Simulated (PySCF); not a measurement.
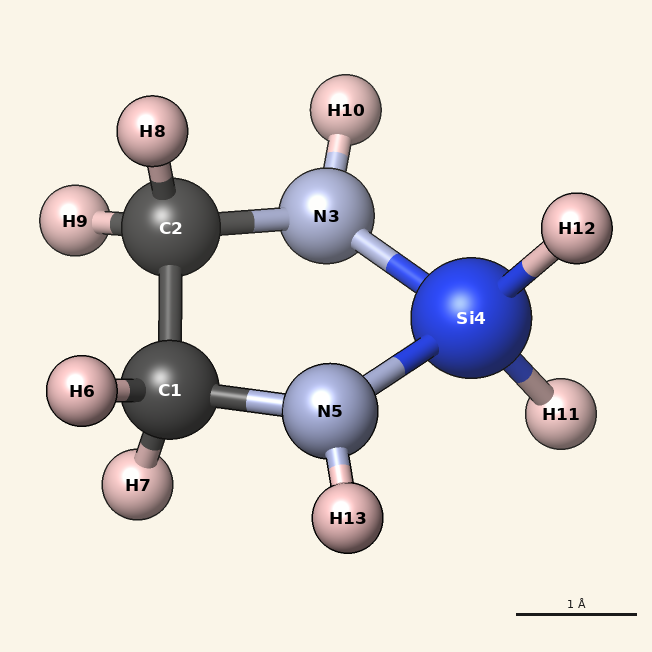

The atoms are numbered. The geometry was computed by an optimisation with GFN2-xTB. No frequency run is at hand to confirm it as a minimum.

Which atoms are bonded, and how long are the bonds?

| bond | length (Å) | order |
| --- | --- | --- |
| C1–C2 | 1.527 | single |
| C1–N5 | 1.447 | single |
| C1–H6 | 1.095 | single |
| C1–H7 | 1.099 | single |
| C2–N3 | 1.447 | single |
| C2–H8 | 1.099 | single |
| C2–H9 | 1.095 | single |
| N3–Si4 | 1.722 | single |
| N3–H10 | 1.006 | single |
| Si4–N5 | 1.722 | single |
| Si4–H11 | 1.466 | single |
| Si4–H12 | 1.466 | single |
| N5–H13 | 1.006 | single |

Run time: the TDDFT B3LYP/def2-SVPD run behind this (13 atoms in its input) took 14 s of wall time on one thread (processor not recorded).
